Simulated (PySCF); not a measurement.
```xyz
6
charge 0, multiplicity 1
H    -0.9345   -0.6448    0.3881
O    -0.2027   -0.2346    0.8747
C     0.5604    0.3714   -0.0334
S     1.9367    1.1715    0.6550
S     0.2623    0.3808   -1.6329
H     1.6827    0.8464    1.9367
```

Work out the structure from the coordinates.

The molecule is CH₂OS₂. This geometry has Cs symmetry. All atoms lie on one plane. Coordination: 1 O bent; 1 C trigonal planar; 1 S bent.

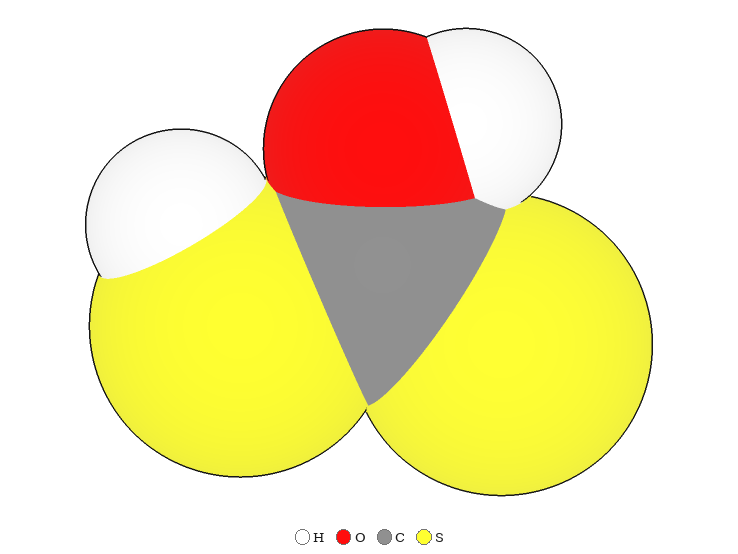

Source: calculation with PySCF.

Timing: the PBE0-D4/def2-TZVP vibrational analysis behind this (6 atoms in its input) needed 3.5 min on 4 threads of Intel Xeon at 2.5 GHz. The host was shared with other jobs, which can slow a run.
